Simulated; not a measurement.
# The perfect zigzag TaS2 nanoribbon (N = 3, bare edges), part 3 of 5

Aim: is the zigzag TaS2 nanoribbon (N = 3, bare edges) a metal or a semiconductor?

DFT PBE, plane waves, PAW; relaxation of a wire's period (the session's first sound run).

So far, conductance of the lead as this run defines it (G₀): step 3 (bands of the perfect wire) 0.998.

### 5. Levels at the same atoms, level PBEsol, functional PBEsol

This step: DFT PBEsol, plane waves, PAW; bands of a perfect wire at the PBE geometry.

The atoms stay at the PBE geometry and the functional changes. At fixed atoms LDA and the gradient-corrected functionals usually give like bands; this run checks that. Against the first PBE run of this kind, the mesh along the wire has 19 points against 25.

The input, input.yaml:

```yaml
crystal:
  lattice:
    - [13.749, 0.0, 0.0]
    - [0.0, 10.14, 0.0]
    - [0.0, 0.0, 3.3028341965]
  atoms:
    - { symbol: Ta, position: [0.280498759, 0.5, 0.0], spin: -0.05 }
    - { symbol: S, position: [0.531841501, 0.657389342, 0.0] }
    - { symbol: S, position: [0.531841501, 0.342610658, 0.0] }
    - { symbol: Ta, position: [0.668287881, 0.5, 0.0] }
    - { symbol: S, position: [0.315310684, 0.668024309, 0.5] }
    - { symbol: S, position: [0.315310684, 0.331975691, 0.5] }
    - { symbol: Ta, position: [0.460662222, 0.5, 0.5] }
    - { symbol: S, position: [0.750755332, 0.637089667, 0.5], spin: 0.34 }
    - { symbol: S, position: [0.750755332, 0.362910333, 0.5], spin: 0.34 }
magnetization:
  spin_polarized: true
kpoints:
  mp_grid: { grid: [1, 1, 19] }
  band_path: { path: ["Γ", Z], npoints: 50 }
scf:
  occupations: { method: fermi_dirac, width: 0.05 }
hamiltonian:
  xc: pbesol
```

Started as:

```sh
> dft run input.yaml --threads 8 --pin off --max-ram 16384MiB --backend cpu --events-out ev --progress --plain --runs-dir out
```

Numbers of over 12 decimals in the logs are rounded to 6 here.

Output:

```text
[...]
Crystal: 9 atoms, lattice volume = 460.464 Å³
Basis set: ecut = 420 eV, 9031 PW (Γ)
Bands: 47, of which v1, the nominal top of the filled ones, is band 38 counted from 1 (37 counted from 0)
Symmetry: 4 space group operations
[...]
k-points: 10 of 19
[...]
Starting moments: Σ|m| = 0.73 μB on 3 of 9 sites
[...]
k-point 0 ↑: bands = [... 34 lower, -0.7695, -0.2576, 0.0417, 0.4505, 0.5398, 1.2340, 1.8659, 1.9822, ... 5 higher]
  k-point 1 ↑: bands = [... 34 lower, -0.8248, -0.2171, 0.0444, 0.4753, 0.5524, 1.2153, 1.9120, 1.9697, ... 5 higher]
  k-point 2 ↑: bands = [... 34 lower, -0.7661, -0.2431, 0.0466, 0.5243, 0.6056, 1.2159, 1.9380, 2.0219, ... 5 higher]
  k-point 9 ↓: bands = [... 34 lower, -1.0987, -0.4980, 0.1142, 1.1470, 1.2175, 1.6428, 1.7539, 2.7793, ... 5 higher]
[key lines of the parts left out:]
SCF converged after 16 iterations
Magnetization: 1.1140 μB (38.0570 up, 36.9430 down)
Free energy (F): -34735.062948 eV
Fermi energy:    0.569850 eV
```

Run time: 33 s. Hardware: 8 threads of AMD EPYC 7R43, shared host; peak memory 2 GiB.

The electronic bands at the labelled points (eV, zero at the Fermi level):

```
point  up 37  up 38  up 39  up 40  down 37  down 38  down 39  down 40
    Γ  -0.53  -0.12  -0.03   0.66    -0.12     0.07     0.24     0.70
    Z  -0.62  -0.28   0.57   1.08    -0.45     0.57     0.65     1.11
```

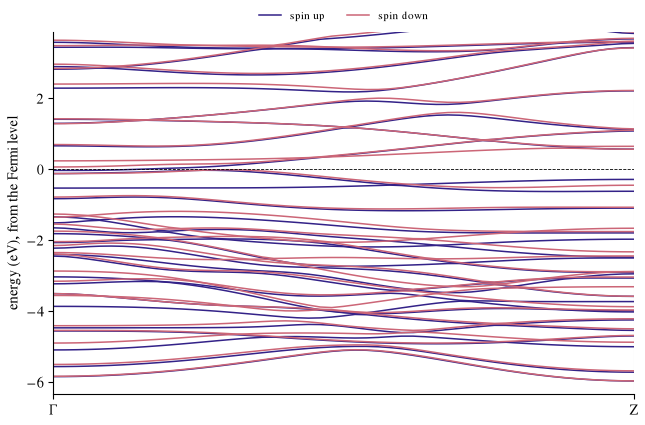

Electronic bands along the path; the two colours are the two spins.

Bands cross the Fermi level, as under PBE at the relaxed period, with an absolute moment of 1.22 μB a cell.

### 6. Levels at the same atoms, level PBE, no spin, functional PBE

This step: DFT PBE, plane waves, PAW; bands of a perfect wire at the PBE geometry.

The same atoms without spin show what the magnetic order does to the bands. Against the first PBE run of this kind, the mesh along the wire has 19 points against 25.

The input, input.yaml:

```yaml
crystal:
  lattice:
    - [13.749, 0.0, 0.0]
    - [0.0, 10.14, 0.0]
    - [0.0, 0.0, 3.3028341965]
  atoms:
    - { symbol: Ta, position: [0.280498759, 0.5, 0.0] }
    - { symbol: S, position: [0.531841501, 0.657389342, 0.0] }
    - { symbol: S, position: [0.531841501, 0.342610658, 0.0] }
    - { symbol: Ta, position: [0.668287881, 0.5, 0.0] }
    - { symbol: S, position: [0.315310684, 0.668024309, 0.5] }
    - { symbol: S, position: [0.315310684, 0.331975691, 0.5] }
    - { symbol: Ta, position: [0.460662222, 0.5, 0.5] }
    - { symbol: S, position: [0.750755332, 0.637089667, 0.5] }
    - { symbol: S, position: [0.750755332, 0.362910333, 0.5] }
kpoints:
  mp_grid: { grid: [1, 1, 19] }
  band_path: { path: ["Γ", Z], npoints: 50 }
scf:
  occupations: { method: fermi_dirac, width: 0.05 }
hamiltonian:
  xc: pbe
```

Output:

```text
[...]
Crystal: 9 atoms, lattice volume = 460.464 Å³
Basis set: ecut = 420 eV, 9031 PW (Γ)
Bands: 47, of which v1, the nominal top of the filled ones, is band 38 counted from 1 (37 counted from 0)
Symmetry: 4 space group operations
[...]
k-points: 10 of 19
[...]
--- Band table (eV; the first three rows and the last of 10) ---
  k-point 0: bands = [... 34 lower, -0.7177, -0.2184, 0.4614, 0.4774, 0.6319, 1.2903, 1.8721, 2.0408, ... 5 higher]
  k-point 1: bands = [... 34 lower, -0.7182, -0.1866, 0.4658, 0.4969, 0.6497, 1.2669, 1.9211, 2.0275, ... 5 higher]
  k-point 2: bands = [... 34 lower, -0.6581, -0.2205, 0.4751, 0.5513, 0.6952, 1.2596, 1.9943, 2.0345, ... 5 higher]
  k-point 9: bands = [... 34 lower, -1.1809, -0.5040, 0.0548, 0.7856, 1.2161, 1.6821, 1.7998, 2.7933, ... 5 higher]
[key lines of the parts left out:]
SCF converged after 12 iterations
Free energy (F): -35215.326763 eV
Fermi energy:    0.592933 eV
```

Wall time 13 s (8 threads); peak memory 1.6 GiB; 96 s of CPU time.

Bands cross the Fermi level, as under PBE at the relaxed period.

### 7. With spin-orbit coupling

This step: DFT PBE, plane waves, fully relativistic PAW; bands of a perfect wire with spin-orbit coupling.

Spin-orbit coupling mixes the spins and splits bands that cross or touch without it, so it can open or close channels. Fully relativistic datasets take the place of the scalar ones. Against the first PBE run of this kind, the mesh along the wire has 16 points against 25.

The input, input.yaml:

```yaml
crystal:
  lattice:
    - [13.749, 0.0, 0.0]
    - [0.0, 10.14, 0.0]
    - [0.0, 0.0, 3.3028341965]
  atoms:
    - { symbol: Ta, position: [0.280498759, 0.5, 0.0], spin: 0.05, spin_axis: [0.0, 0.0, -1.0] }
    - { symbol: S, position: [0.531841501, 0.657389342, 0.0] }
    - { symbol: S, position: [0.531841501, 0.342610658, 0.0] }
    - { symbol: Ta, position: [0.668287881, 0.5, 0.0] }
    - { symbol: S, position: [0.315310684, 0.668024309, 0.5] }
    - { symbol: S, position: [0.315310684, 0.331975691, 0.5] }
    - { symbol: Ta, position: [0.460662222, 0.5, 0.5] }
    - { symbol: S, position: [0.750755332, 0.637089667, 0.5], spin: 0.34, spin_axis: [0.0, 0.0, 1.0] }
    - { symbol: S, position: [0.750755332, 0.362910333, 0.5], spin: 0.34, spin_axis: [0.0, 0.0, 1.0] }
kpoints:
  mp_grid: { grid: [1, 1, 16] }
  band_path: { path: ["Γ", Z], npoints: 50 }
scf:
  occupations: { method: fermi_dirac, width: 0.05 }
hamiltonian:
  xc: pbe
  pseudopotentials: { kind: paw_fr }
magnetization:
  noncollinear: true
  spin_orbit: true
```

Output:

```text
[...]
Crystal: 9 atoms, lattice volume = 460.464 Å³
Basis set: ecut = 420 eV, 9031 PW (Γ)
Bands: 94, of which v1, the nominal top of the filled ones, is band 75 counted from 1 (74 counted from 0)
Symmetry: 2 space group operations + 2 with time reversal
[...]
k-points: 9 of 16
Projection manifold: j_resolved (fully-relativistic pseudo-atomic orbitals)
[...]
Starting moments: Σ|m| = 0.73 μB on 3 of 9 sites
[...]
SCF iter   1: F=—  HF=-35285.861943 eV  |F-HF|=—  |Δ(HF+E_count)|=         —  Δρ=3.54e-2  dr2=1.74e1  dr2_m=2.02e-2  ethr=3.10e-3  |M|=2.35e-1 ∫|m|=3.05e-1 μB  |m|>n=1.1e-3 m-floor=1.1e-3 τ_xc=3.7e-16 mc-row=1.1e-3  β_m=0.30  ⟨swp⟩=9.0  Hψ=4691  notcnv=0  defer=4
[...]
SCF iter  14: F=—  HF=-35283.144011 eV  |F-HF|=—  |Δ(HF+E_count)|=   2.44e-3  Δρ=1.40e-3  dr2=3.08e-5  dr2_m=2.06e-3  ethr=6.74e-7  |M|=1.08e0 ∫|m|=1.16e0 μB  |m|>n=4.8e-5 m-floor=4.8e-5 τ_xc=1.2e-3 mc-row=4.8e-5  β_m=0.30  ⟨swp⟩=2.4  Hψ=1248  notcnv=0  defer=56
[...]
spin-set hold released at iteration 14 (site moments contracting): the magnetisation degrees of freedom join the quasi-Newton model from the next iteration; the mixer history was flushed
SCF iter  15: F=—  HF=-35283.145660 eV  |F-HF|=—  |Δ(HF+E_count)|=   1.65e-3  Δρ=1.10e-3  dr2=5.28e-4  dr2_m=1.27e-3  ethr=4.11e-8  |M|=1.09e0 ∫|m|=1.17e0 μB  |m|>n=4.8e-5 m-floor=4.8e-5 τ_xc=1.3e-3 mc-row=4.8e-5  β_m=0.65  ⟨swp⟩=3.0  Hψ=1730  notcnv=0  defer=56
[...]
SCF iter  35: F=-35283.148143 eV  HF=-35283.148143 eV  |F-HF|=1.78e-8  |Δ(HF+E_count)|=   3.17e-9  Δρ=6.81e-7  dr2=1.92e-8  dr2_m=3.79e-10  ethr=1.76e-12  |M|=1.12e0 ∫|m|=1.25e0 μB  |m|>n=8.4e-5 m-floor=8.4e-5 τ_xc=1.9e-3 mc-row=8.4e-5  ⟨swp⟩=3.7  Hψ=1967  notcnv=0
SCF 1 converged in 35 iterations: F = -35283.148143 eV  dr2 = 1.92e-8
[...]
SCF converged after 35 iterations
Magnetization: |M| = 1.1217 μB,  M = (-0.0000, +0.0000, +1.1217) μB
Absolute magnetization: 1.2539 μB (∫|m|, with the PAW one-centre terms)
  site 0: m = (+0.0000, +0.0000, -0.0157) μB, |m| = 0.0157 μB  (R = 1.00 Å)
  site 1: m = (-0.0000, +0.0000, +0.0210) μB, |m| = 0.0210 μB  (R = 1.02 Å)
  site 2: m = (-0.0000, +0.0000, +0.0210) μB, |m| = 0.0210 μB  (R = 1.02 Å)
  site 3: m = (-0.0000, -0.0000, +0.0126) μB, |m| = 0.0126 μB  (R = 1.01 Å)
  site 4: m = (+0.0000, -0.0000, +0.0011) μB, |m| = 0.0011 μB  (R = 1.00 Å)
  site 5: m = (-0.0000, +0.0000, +0.0011) μB, |m| = 0.0011 μB  (R = 1.00 Å)
  site 6: m = (-0.0000, +0.0000, +0.0219) μB, |m| = 0.0219 μB  (R = 1.03 Å)
  site 7: m = (-0.0000, +0.0000, +0.3368) μB, |m| = 0.3368 μB  (R = 1.01 Å)
  site 8: m = (-0.0000, -0.0000, +0.3368) μB, |m| = 0.3368 μB  (R = 1.01 Å)
Free energy (F): -35283.148143 eV
[...]
Internal energy: -35283.116576 eV  (E = F + TS)
E sigma→0 (E₀):  -35283.132360 eV
Entropy (-TS):   -0.031568 eV (-3.508 meV/atom)
Fermi energy:    0.651026 eV
[...]
--- Band table (eV; the first three rows and the last of 9) ---
  k-point 0: bands = [... 71 lower, -0.1599, 0.0480, 0.5088, 0.5144, 0.6267, 0.7231, 0.8818, 1.2929, ... 15 higher]
  k-point 1: bands = [... 71 lower, -0.1313, 0.0509, 0.5064, 0.5762, 0.6238, 0.7799, 0.8908, 1.2633, ... 15 higher]
  k-point 2: bands = [... 71 lower, -0.2190, 0.0508, 0.4987, 0.6706, 0.7434, 0.8104, 0.9122, 1.3003, ... 15 higher]
  k-point 8: bands = [... 71 lower, -0.4687, 0.0058, 0.1905, 0.2849, 1.2399, 1.2444, 1.2984, 1.7191, ... 15 higher]
```

It took 2.3 min on 8 threads; peak memory 5.9 GiB; 17 min of CPU time.

Numbers from this step:

```yaml
energy_at_zero_smearing: -35283.1324 eV
total_moment: 1.122 μB
absolute_moment: 1.254 μB
```

The electronic bands at the labelled points (eV, zero at the Fermi level):

```csv
point,band 72,band 73,band 74,band 75,band 76,band 77,band 78,band 79
Γ,-0.81,-0.60,-0.14,-0.14,-0.02,0.07,0.23,0.64
Z,-1.12,-0.65,-0.46,-0.37,0.59,0.59,0.65,1.07
```

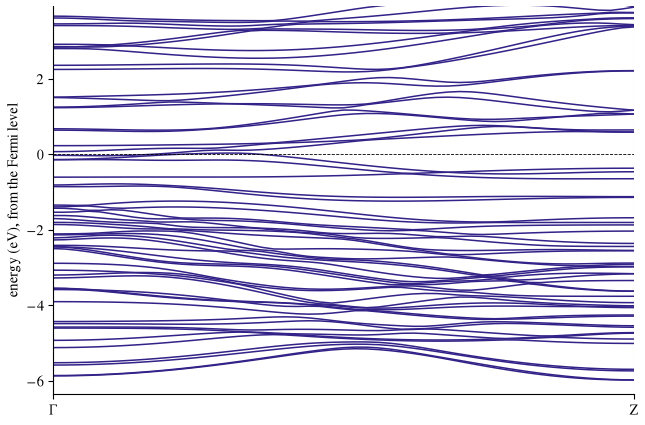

Electronic bands along the path.

Bands cross the Fermi level, as under PBE at the relaxed period, with an absolute moment of 1.25 μB a cell.

(Part 3 of 5 ends here.)

[Logs are printed without paths, hosts, clocks, repeated set-up lines and the standing remarks that a program may print on its own settings, such as how far it seeks lower states.]

[Hosts, paths, dates, database ids (printed as entryN), source tags and the programs' standing remarks are cut or masked in the printed files.]
